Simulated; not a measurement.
# C on Rh(100): change of the work function

How does C on the hollow site change the work function of Rh(100) as the layer fills?

Method: plane-wave DFT, PBE, built-in PAW.

## Step 1: The structure

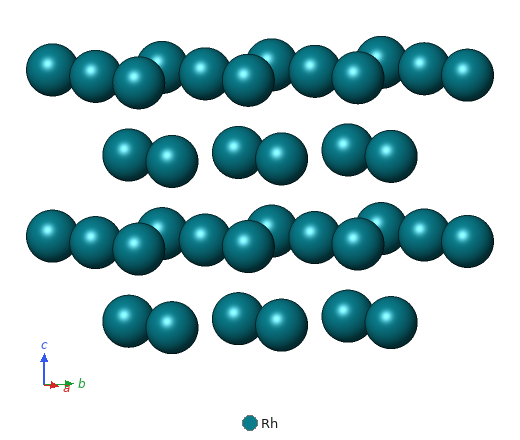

Start, viewed from the side, with the c axis up; rhodium blue. 2×3×1 cells are drawn. Some periodic images of atoms are drawn too.

The cell holds 4 atoms: 4 Rh. Its edges and angles: a = 2.687 Å, b = 2.687 Å, c = 23.700 Å, α = 90.0°, β = 90.0°, γ = 90.0°. Vacuum lies along c.

As a file:

```cif
data_structure
_symmetry_space_group_name_H-M 'P 1'
_symmetry_Int_Tables_number 1
_cell_length_a 2.6870
_cell_length_b 2.6870
_cell_length_c 23.7000
_cell_angle_alpha 90.000
_cell_angle_beta 90.000
_cell_angle_gamma 90.000
_cell_volume 171.11
loop_
_atom_site_label
_atom_site_type_symbol
_atom_site_fract_x
_atom_site_fract_y
_atom_site_fract_z
_atom_site_occupancy
Rh1 Rh 0.50000 0.50000 0.37975 1
Rh2 Rh 0.00000 0.00000 0.45992 1
Rh3 Rh 0.50000 0.50000 0.54008 1
Rh4 Rh 0.00000 0.00000 0.62025 1
```

## Step 2: The clean slab

The bare slab comes first, as the zero from which every change is counted. The two lowest layers are held at bulk places and the upper ones relax. The dipole correction removes the false field that a one-sided slab makes across the periodic vacuum, so each face gets a flat vacuum level of its own.

input.yaml

```yaml
crystal:
  lattice:
    - [2.6870057685, 0.0, 0.0]
    - [0.0, 2.6870057685, 0.0]
    - [0.0, 0.0, 23.7]
  atoms:
    - { symbol: Rh, position: [0.5, 0.5, 0.3797468354] }
    - { symbol: Rh, position: [0.0, 0.0, 0.4599156118] }
    - { symbol: Rh, position: [0.5, 0.5, 0.5400843882] }
    - { symbol: Rh, position: [0.0, 0.0, 0.6202531646] }
kpoints:
  mp_grid: { grid: [11, 11, 1] }
hamiltonian:
  xc: pbe
scf:
  occupations: { method: fermi_dirac, width: 0.1 }
  convergence: { dr2_threshold: 1.0e-08 }
efield:
  axis: 3
  dipole_correction: true
  ramp_position: 0.97
  ramp_width: 0.06
relax:
  f_tol: 0.02
  max_steps: 60
  constraints: [{ sites: [0, 1] }]
output:
  write_potential: true
  write_density: true
  volumetric_format: npy
```

On the command line:

```bash
dft run input.yaml --threads 8 --pin off --max-ram 12288MiB --backend cpu --events-out ev --progress --plain --runs-dir out
```

Numbers of over 12 decimals in the logs are rounded to 6 here.

The log of the run:

```text
Engine: dft, aarch64-unknown-linux-gnu
Pseudopotentials: kind: paw
Pseudopotential: Rh, paw, valence charge 17, recommended cutoff 420 eV (normal), Rh.paw
Functional definition: PBE
  parameter kappa = 0.804
  parameter beta = 0.066725
  exchange = pbe_x(kappa = kappa, mu = beta*pi^2/3)
  correlation = pbe_c(beta = beta)
Crystal: 4 atoms, lattice volume = 171.114 Å³
Basis set: ecut = 420 eV, 3379 PW (Γ), exchange–correlation on 36×36×320 points (8 copies of the dense FFT grid, shifted against one another)
Bands: 41, of which v1, the nominal top of the filled ones, is band 34 counted from 1 (33 counted from 0)
Symmetry: 8 space group operations
k-points: 21 of 121
Non-local potential: Rh, projectors of the file, l = 0: 3, l = 1: 2, l = 2: 2, l = 3: 1
PAW form: soft (Blöchl's): semilocal exchange-correlation on the pseudo side does not see the compensation charge
PAW one-centre angular grid: Rh, 590 points (default); XC on 64 Gauss nodes
Initial density: superposition of atomic densities (neutral atoms: chi_scale 0, normalization atom), corrected by the library's trained network
Initial wavefunctions: pseudopotential atomic-orbital guess
Functional: x = pbe(κ = 0.804, μ = 0.219515), c = pbe(β = 0.066725)
SCF iter   1: F=—  HF=-25609.461178 eV  |F-HF|=—  |Δ(HF+E_count)|=         —  Δρ=5.36e-3  dr2=1.89e-1  ethr=1.77e-3  p=0.000 e·Å  D=3.74e-14 V/Å  ΔV_dip=-0.00 eV  dr2_dipole=5.35e-7  V_vac-E_F(+/−)=4.75/4.75 eV  ⟨swp⟩=8.4  Hψ=4094  notcnv=0
efield: sawtooth ramp at fractional position 0.9700 (set: `efield.ramp_position`, or a place that a band, a saddle search or an elastic batch's reference lends), width 0.0600; the density the first Hamiltonian is built on has a dipole p = 0.000 e·Å; the dipole correction subtracts the counter field D = 3.74e-14 V/Å, which shifts the + side's vacuum level by -0.00 eV against the − side's; the planar-averaged density in the ramp window peaks in size at 4.1e-6 e/Å³
preconditioner: auto → LDOS  [metal: Δε(μ)=0.017 eV  Ē_g=5.319 eV  σ=0.100 eV  W_gap=0.04  n_scr=20 (ndim 8)  ℏωp=17.0 eV  f_vac=0.612  D(μ)=7.33/eV (n_scr^D=64)  β→1.0]
SCF iter   2: F=—  HF=-25609.456798 eV  |F-HF|=—  |Δ(HF+E_count)|=   4.38e-3  Δρ=4.02e-3  dr2=2.59e-2  ethr=2.77e-4  p=-0.000 e·Å  D=-7.10e-6 V/Å  ΔV_dip=0.00 eV  dr2_dipole=1.09e-5  V_vac-E_F(+/−)=5.08/5.08 eV  ⟨swp⟩=2.5  Hψ=1346  notcnv=0  defer=3
SCF iter   3: F=—  HF=-25609.454055 eV  |F-HF|=—  |Δ(HF+E_count)|=   2.74e-3  Δρ=1.22e-3  dr2=6.46e-3  ethr=3.81e-5  p=0.000 e·Å  D=5.46e-5 V/Å  ΔV_dip=-0.00 eV  dr2_dipole=4.89e-6  V_vac-E_F(+/−)=5.02/5.02 eV  ⟨swp⟩=2.2  Hψ=1457  notcnv=0  defer=3
SCF iter   4: F=—  HF=-25609.453579 eV  |F-HF|=—  |Δ(HF+E_count)|=   4.77e-4  Δρ=6.30e-4  dr2=8.42e-4  ethr=9.50e-6  p=0.000 e·Å  D=3.39e-5 V/Å  ΔV_dip=-0.00 eV  dr2_dipole=1.01e-7  V_vac-E_F(+/−)=5.04/5.04 eV  ⟨swp⟩=2.1  Hψ=1202  notcnv=0  defer=3
SCF iter   5: F=—  HF=-25609.453497 eV  |F-HF|=—  |Δ(HF+E_count)|=   8.18e-5  Δρ=1.44e-4  dr2=9.57e-5  ethr=1.24e-6  p=0.000 e·Å  D=8.07e-6 V/Å  ΔV_dip=-0.00 eV  dr2_dipole=2.70e-8  V_vac-E_F(+/−)=5.06/5.06 eV  ⟨swp⟩=1.9  Hψ=1072  notcnv=0  defer=3
SCF iter   6: F=—  HF=-25609.453322 eV  |F-HF|=—  |Δ(HF+E_count)|=   1.75e-4  Δρ=2.57e-5  dr2=1.74e-6  ethr=1.41e-7  p=0.000 e·Å  D=7.75e-6 V/Å  ΔV_dip=-0.00 eV  dr2_dipole=1.72e-9  V_vac-E_F(+/−)=5.07/5.07 eV  ⟨swp⟩=2.5  Hψ=1418  notcnv=0  defer=3
SCF iter   7: F=—  HF=-25609.453332 eV  |F-HF|=—  |Δ(HF+E_count)|=   1.03e-5  Δρ=1.18e-5  dr2=3.96e-7  ethr=2.56e-9  p=0.000 e·Å  D=1.26e-6 V/Å  ΔV_dip=-0.00 eV  dr2_dipole=3.33e-10  V_vac-E_F(+/−)=5.07/5.07 eV  ⟨swp⟩=2.7  Hψ=1640  notcnv=0  defer=3
SCF iter   8: F=—  HF=-25609.453333 eV  |F-HF|=—  |Δ(HF+E_count)|=   4.30e-8  Δρ=7.31e-6  dr2=1.16e-7  ethr=5.82e-10  p=-0.000 e·Å  D=-5.67e-9 V/Å  ΔV_dip=0.00 eV  dr2_dipole=2.78e-10  V_vac-E_F(+/−)=5.07/5.07 eV  ⟨swp⟩=2.2  Hψ=1262  notcnv=0  defer=3
SCF iter   9: F=-25609.453333 eV  HF=-25609.453333 eV  |F-HF|=8.80e-8  |Δ(HF+E_count)|=   2.78e-7  Δρ=2.17e-6  dr2=5.72e-9  ethr=1.47e-11  p=-0.000 e·Å  D=-7.44e-8 V/Å  ΔV_dip=0.00 eV  dr2_dipole=2.27e-11  V_vac-E_F(+/−)=5.07/5.07 eV  ⟨swp⟩=8.8  Hψ=6764  notcnv=0
SCF 1 converged in 9 iterations: F = -25609.453333 eV  dr2 = 5.72e-9
  greatest PAW one-centre occupation: 1.000 electrons in one spin orbital (limit 2), on the Rh atom at site 1 (counted from 0), in its partial waves of l = 0
relax step   1: F+E_penalty+E_count = -25609.45333289 eV  Δ(F+E_penalty+E_count) = +0.000e0 eV  max|allowed force component| = 4.393e-1 eV/Å  Δτ_max = 0.0000 Å  (9 SCF iters, accepted)
Initial density: handed on by an earlier stage of this run
Initial wavefunctions: those handed on with the density
iter 1 solved again at ethr=7.22e-6 eV; its pass at ethr=3.10e-3 eV (dr2=4.91e-3 eV) is discarded
SCF iter   1: F=—  HF=-25609.462173 eV  |F-HF|=—  |Δ(HF+E_count)|=         —  Δρ=2.89e-3  dr2=4.86e-3  ethr=7.22e-6  p=-0.000 e·Å  D=-3.44e-8 V/Å  ΔV_dip=0.00 eV  dr2_dipole=1.77e-4  V_vac-E_F(+/−)=5.07/5.07 eV  ⟨swp⟩=3.0  Hψ=3017  notcnv=0  defer=3
efield: sawtooth ramp at fractional position 0.9700 (set: `efield.ramp_position`, or a place that a band, a saddle search or an elastic batch's reference lends), width 0.0600; the density the first Hamiltonian is built on has a dipole p = -0.000 e·Å; the dipole correction subtracts the counter field D = -3.44e-8 V/Å, which shifts the + side's vacuum level by +0.00 eV against the − side's; the planar-averaged density in the ramp window peaks in size at 3.8e-6 e/Å³
preconditioner: auto → LDOS  [metal: Δε(μ)=0.012 eV  Ē_g=5.344 eV  σ=0.100 eV  W_gap=0.03  n_scr=20 (ndim 8)  ℏωp=17.0 eV  f_vac=0.613  D(μ)=7.46/eV (n_scr^D=64)  β→1.0]
SCF iter   2: F=—  HF=-25609.461942 eV  |F-HF|=—  |Δ(HF+E_count)|=   2.31e-4  Δρ=1.04e-3  dr2=1.49e-3  ethr=7.15e-6  p=0.000 e·Å  D=4.44e-4 V/Å  ΔV_dip=-0.01 eV  dr2_dipole=2.01e-4  V_vac-E_F(+/−)=5.07/5.08 eV  ⟨swp⟩=2.1  Hψ=1483  notcnv=0  defer=3
SCF iter   3: F=—  HF=-25609.461618 eV  |F-HF|=—  |Δ(HF+E_count)|=   3.24e-4  Δρ=3.57e-4  dr2=2.40e-4  ethr=2.20e-6  p=-0.000 e·Å  D=-1.22e-4 V/Å  ΔV_dip=0.00 eV  dr2_dipole=2.70e-6  V_vac-E_F(+/−)=5.08/5.08 eV  ⟨swp⟩=2.4  Hψ=1608  notcnv=0  defer=3
SCF iter   4: F=—  HF=-25609.461575 eV  |F-HF|=—  |Δ(HF+E_count)|=   4.27e-5  Δρ=1.14e-4  dr2=2.92e-5  ethr=3.53e-7  p=-0.000 e·Å  D=-4.28e-5 V/Å  ΔV_dip=0.00 eV  dr2_dipole=9.93e-7  V_vac-E_F(+/−)=5.08/5.08 eV  ⟨swp⟩=3.1  Hψ=1609  notcnv=0  defer=3
SCF iter   5: F=—  HF=-25609.461370 eV  |F-HF|=—  |Δ(HF+E_count)|=   2.06e-4  Δρ=3.54e-5  dr2=5.10e-6  ethr=4.29e-8  p=-0.000 e·Å  D=-2.63e-5 V/Å  ΔV_dip=0.00 eV  dr2_dipole=9.47e-7  V_vac-E_F(+/−)=5.08/5.08 eV  ⟨swp⟩=2.0  Hψ=1243  notcnv=0  defer=3
SCF iter   6: F=—  HF=-25609.461368 eV  |F-HF|=—  |Δ(HF+E_count)|=   1.09e-6  Δρ=1.77e-5  dr2=9.89e-7  ethr=7.50e-9  p=-0.000 e·Å  D=-6.20e-5 V/Å  ΔV_dip=0.00 eV  dr2_dipole=7.84e-8  V_vac-E_F(+/−)=5.08/5.08 eV  ⟨swp⟩=1.9  Hψ=1093  notcnv=0  defer=3
SCF iter   7: F=—  HF=-25609.461369 eV  |F-HF|=—  |Δ(HF+E_count)|=   3.60e-7  Δρ=4.71e-6  dr2=3.78e-8  ethr=1.45e-9  p=-0.000 e·Å  D=-5.99e-5 V/Å  ΔV_dip=0.00 eV  dr2_dipole=6.71e-9  V_vac-E_F(+/−)=5.08/5.08 eV  ⟨swp⟩=2.0  Hψ=1236  notcnv=0  defer=3
SCF iter   8: F=-25609.461369 eV  HF=-25609.461369 eV  |F-HF|=8.12e-9  |Δ(HF+E_count)|=   8.56e-8  Δρ=1.31e-6  dr2=3.66e-9  ethr=1.47e-11  p=-0.000 e·Å  D=-6.02e-5 V/Å  ΔV_dip=0.00 eV  dr2_dipole=1.15e-9  V_vac-E_F(+/−)=5.08/5.08 eV  ⟨swp⟩=10.2  Hψ=6551  notcnv=0
SCF 2 converged in 8 iterations: F = -25609.461369 eV  dr2 = 3.66e-9
  greatest PAW one-centre occupation: 1.000 electrons in one spin orbital (limit 2), on the Rh atom at site 2 (counted from 0), in its partial waves of l = 0
relax step   2: F+E_penalty+E_count = -25609.46136891 eV  Δ(F+E_penalty+E_count) = -8.036e-3 eV  max|allowed force component| = 5.857e-2 eV/Å  Δτ_max = 0.0433 Å  (8 SCF iters, accepted)
SCF iter   1: F=—  HF=-25609.461738 eV  |F-HF|=—  |Δ(HF+E_count)|=         —  Δρ=4.46e-4  dr2=4.40e-4  ethr=1.60e-6  p=-0.000 e·Å  D=-6.02e-5 V/Å  ΔV_dip=0.00 eV  dr2_dipole=1.00e-4  V_vac-E_F(+/−)=5.08/5.08 eV  ⟨swp⟩=3.0  Hψ=1925  notcnv=0  defer=3
efield: sawtooth ramp at fractional position 0.9700 (set: `efield.ramp_position`, or a place that a band, a saddle search or an elastic batch's reference lends), width 0.0600; the density the first Hamiltonian is built on has a dipole p = -0.000 e·Å; the dipole correction subtracts the counter field D = -6.02e-5 V/Å, which shifts the + side's vacuum level by +0.00 eV against the − side's; the planar-averaged density in the ramp window peaks in size at 5.8e-6 e/Å³
preconditioner: auto → LDOS  [metal: Δε(μ)=0.010 eV  Ē_g=5.347 eV  σ=0.100 eV  W_gap=0.03  n_scr=20 (ndim 8)  ℏωp=17.0 eV  f_vac=0.613  D(μ)=7.47/eV (n_scr^D=64)  β→1.0]
SCF iter   2: F=—  HF=-25609.461721 eV  |F-HF|=—  |Δ(HF+E_count)|=   1.74e-5  Δρ=1.85e-4  dr2=7.46e-5  ethr=6.48e-7  p=-0.000 e·Å  D=-1.23e-4 V/Å  ΔV_dip=0.00 eV  dr2_dipole=1.68e-5  V_vac-E_F(+/−)=5.08/5.08 eV  ⟨swp⟩=2.4  Hψ=1557  notcnv=0  defer=3
SCF iter   3: F=—  HF=-25609.461517 eV  |F-HF|=—  |Δ(HF+E_count)|=   2.03e-4  Δρ=1.25e-4  dr2=3.07e-5  ethr=1.10e-7  p=0.000 e·Å  D=3.17e-5 V/Å  ΔV_dip=-0.00 eV  dr2_dipole=3.38e-6  V_vac-E_F(+/−)=5.08/5.08 eV  ⟨swp⟩=2.3  Hψ=1592  notcnv=0  defer=3
SCF iter   4: F=—  HF=-25609.461516 eV  |F-HF|=—  |Δ(HF+E_count)|=   1.20e-6  Δρ=1.79e-5  dr2=1.46e-6  ethr=4.52e-8  p=-0.000 e·Å  D=-3.97e-5 V/Å  ΔV_dip=0.00 eV  dr2_dipole=1.87e-7  V_vac-E_F(+/−)=5.08/5.08 eV  ⟨swp⟩=2.7  Hψ=1583  notcnv=0  defer=3
SCF iter   5: F=—  HF=-25609.461519 eV  |F-HF|=—  |Δ(HF+E_count)|=   3.13e-6  Δρ=7.87e-6  dr2=2.21e-7  ethr=2.15e-9  p=-0.000 e·Å  D=-4.05e-5 V/Å  ΔV_dip=0.00 eV  dr2_dipole=2.78e-8  V_vac-E_F(+/−)=5.08/5.08 eV  ⟨swp⟩=2.3  Hψ=1302  notcnv=0  defer=3
SCF iter   6: F=—  HF=-25609.461519 eV  |F-HF|=—  |Δ(HF+E_count)|=   2.11e-7  Δρ=2.81e-6  dr2=1.89e-8  ethr=3.25e-10  p=-0.000 e·Å  D=-3.81e-5 V/Å  ΔV_dip=0.00 eV  dr2_dipole=8.09e-10  V_vac-E_F(+/−)=5.08/5.08 eV  ⟨swp⟩=1.7  Hψ=950  notcnv=0  defer=3
SCF iter   7: F=-25609.461519 eV  HF=-25609.461519 eV  |F-HF|=2.00e-8  |Δ(HF+E_count)|=   3.43e-8  Δρ=7.13e-7  dr2=1.07e-9  ethr=1.47e-11  p=-0.000 e·Å  D=-4.01e-5 V/Å  ΔV_dip=0.00 eV  dr2_dipole=1.16e-10  V_vac-E_F(+/−)=5.08/5.08 eV  ⟨swp⟩=9.8  Hψ=6187  notcnv=0
SCF 3 converged in 7 iterations: F = -25609.461519 eV  dr2 = 1.07e-9
relax step   3: F+E_penalty+E_count = -25609.46151941 eV  Δ(F+E_penalty+E_count) = -1.505e-4 eV  max|allowed force component| = 2.385e-3 eV/Å  Δτ_max = 0.0061 Å  (7 SCF iters, accepted)
NSCF: frozen V_eff on 21 k-points
the band table was solved once a step of the walk had ended and its energy, with any forces and stress, was formed, with the checks that follow a solve (4338 applications of the Hamiltonian). They found nothing against the state; the energy, forces and stress were not computed again (output.eigenvalues in the input reference)
WARN: The input density's exchange-correlation potential varies sharply where the density is thin. Do not read a vacuum level from v_tot or v_xc, or from such a field of the output density. On a cell that repeats whose density bears no net charge and no dipole along the vacuum's axis use v_es (v_loc + v_h of the components); under efield.dipole_correction with no amplitude use v_es + v_field, which holds any external [...]
SCF converged after 7 iterations
Free energy (F): -25609.461519 eV
Harris-Foulkes:  -25609.461519 eV  (|F-HF|=2.00e-8)
Internal energy: -25609.218558 eV  (E = F + TS)
E sigma→0 (E₀):  -25609.340039 eV
Entropy (-TS):   -0.242961 eV (-60.740 meV/atom)
Fermi energy:    3.753340 eV
Dipole field:    D = -0.000056 V/Å  (p = -0.000053 e·Å, saw-weighted, corrected)
Work function:   Φ+ = 5.0815 eV   Φ− = 5.0802 eV
Levels:          The Fermi level and band energies are counted from a zero that moves with the ramp; work functions are not
--- Per-component energies (eV) ---
  E_band       = -1583.092124
  E_kinetic    = 2289.335405
  E_local      = -113677.751597  (includes V_loc(G=0)·N_el)
  E_nonlocal   = 1422.982813
  E_hartree    = 55289.131660
  E_xc         = -883.759155
  E_vxc        = -1108.912307  (∫ρ·V_xc dr)
  E_paw        = -14349.314846  (= ΣΔE_a)
  E_vpaw       = -1087.017072  (= ΣTr[D̂ρ^β])
  E_aug_tail   = 0.003422  (compensation charges beyond the density's cutoff)
  E_efield     = 0.000000  (sawtooth field / dipole correction)
  E_vefield    = 0.000035  (∫n·V_field dr)
  E_ewald      = 44300.153739
  E_smearing   = -0.242961  (= −TS)
  E_closure    = 0.000000  (closes the sum)
  Σ components = -25609.461519   (vs F -25609.461519, Δ=0.00e0)
--- Forces (eV/Å), atoms counted from 1 ---
  atom   1  Rh    -0.00000000     0.00000000     0.26151452
  atom   2  Rh    -0.00000000     0.00000000    -0.26387966
  atom   3  Rh     0.00000000     0.00000000    -0.00004684
  atom   4  Rh    -0.00000000     0.00000000     0.00238502
  max |Σ_I F_I| component: 2.70e-5 eV/Å
--- Band table (eV; the first three rows and the last of 21) ---
  k-point 0: bands = [... 30 lower, 2.6734, 3.0200, 3.5388, 3.6270, 3.6270, 4.2154, 4.3945, 4.5109, ... 3 higher]
  k-point 1: bands = [... 30 lower, 2.9924, 3.0524, 3.1327, 3.1341, 3.8928, 3.9016, 4.0223, 4.2761, ... 3 higher]
  k-point 2: bands = [... 30 lower, 2.6348, 2.8037, 2.8736, 2.8891, 3.7546, 3.7865, 4.0882, 4.2613, ... 3 higher]
  k-point 20: bands = [... 30 lower, 3.9801, 4.0259, 4.4934, 4.6185, 5.0385, 5.1238, 7.8759, 8.8148, ... 3 higher]
--- Relaxed structure (3 steps of the walk, 3 accepted, 0 SCFs on fresh bases) ---
  F+E_penalty+E_count = -25609.46151941 eV   max|allowed force component| = 2.385e-3 eV/Å
  atoms:
    - { symbol: Rh, position: [0.500000, 0.500000, 0.3797468354] }
    - { symbol: Rh, position: [0.0, 0.0, 0.4599156118] }
    - { symbol: Rh, position: [0.500000, 0.500000, 0.541654] }
    - { symbol: Rh, position: [0, 0.0, 0.620251] }
```

Run time: 6.9 s. Hardware: 8 threads of Arm Neoverse V1, shared host; peak memory 0.62 GiB.

Relaxation path:

```csv
step,energy less that of the first step (eV),largest force component (eV/Å)
1,0.0000,0.4393
2,-0.0080,0.0586
3,-0.0082,0.0024
```

The run keeps the 8 symmetry operations that it works with, so distortions that break them were not tested.

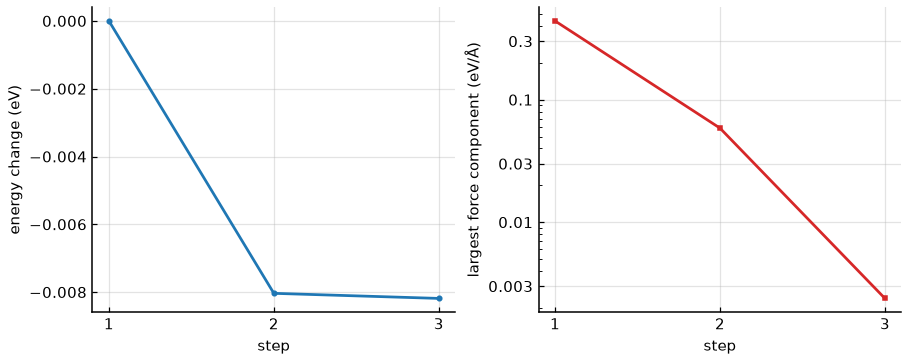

Energy and largest force along the relaxation.

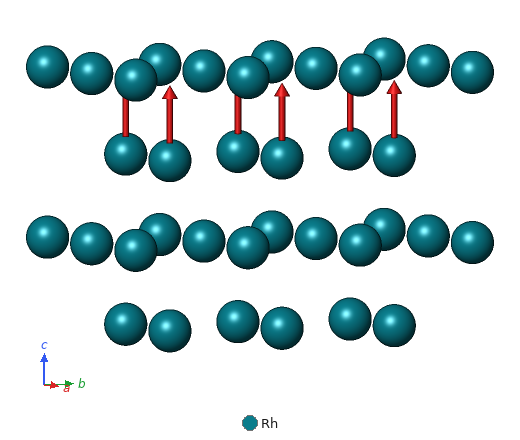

Displacements in the relaxation, exaggerated; the longest in the cell stands for 0.04 Å. 2×3×1 cells are drawn. Some periodic images of atoms are drawn too.

The atoms that moved most (Å):

```csv
atom,dx,dy,dz,length
Rh3,0.000,0.000,0.037,0.037
```

The relaxed structure:

```xyz
4
Lattice="2.6870 0.0000 0.0000 0.0000 2.6870 0.0000 0.0000 0.0000 23.7000" Properties=species:S:1:pos:R:3
Rh    1.3435    1.3435    9.0000
Rh    0.0000    0.0000   10.9000
Rh    1.3435    1.3435   12.8372
Rh    0.0000    0.0000   14.6999
```

Numbers from this step:

```yaml
energy_at_zero_smearing: -25609.3400 eV
work_function_upper_face: 5.082 eV
dipole_along_the_normal: -5.28e-5 e·Å
```

Running mean over 1.9 Å of the planar mean; the ramp of the sawtooth is left out. The electron's electrostatic potential energy less the Fermi level by z:

```csv
z (Å),electron's electrostatic potential energy less the Fermi level (eV)
3,5.08
4,5.08
5,5.08
6,5.03
7,4.39
8,-3.58
9,-12.4
10,-13.0
11,-13.1
12,-12.7
13,-13.3
14,-13.4
15,-11.4
16,0.297
17,4.77
18,5.06
19,5.08
20,5.08
```

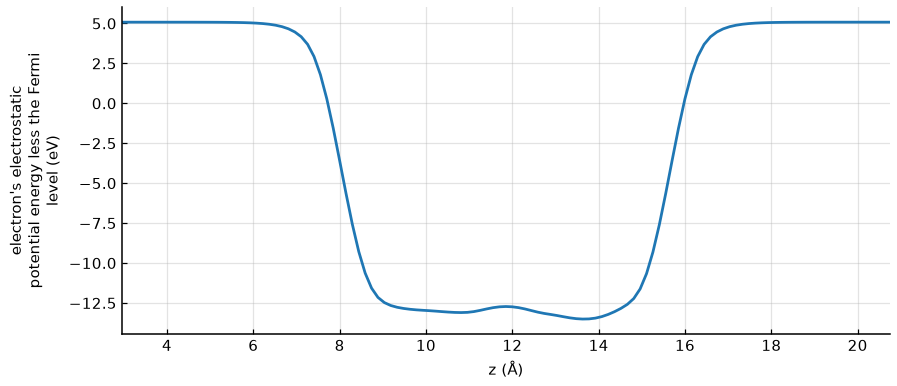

Electron's electrostatic potential energy less the Fermi level against z.

The relaxation took 3 steps and lowered the energy by 0.0082 eV; the largest force on the free atoms ends at 0.0024 eV/Å.

The work function of the upper face is 5.08 eV.

(Continued in part 2 of 5.)

[Logs are printed without paths, hosts, clocks, repeated set-up lines and the standing remarks that a program may print on its own settings, such as how far it seeks lower states.]

[Hosts, paths, dates, database ids (printed as entryN), source tags and the programs' standing remarks are cut or masked in the printed files.]

[Maps of the electrostatic potential energy from the program leave out the sawtooth potential of an applied field or a dipole correction, so their vacuum need not be flat; planar profiles and work functions include it.]
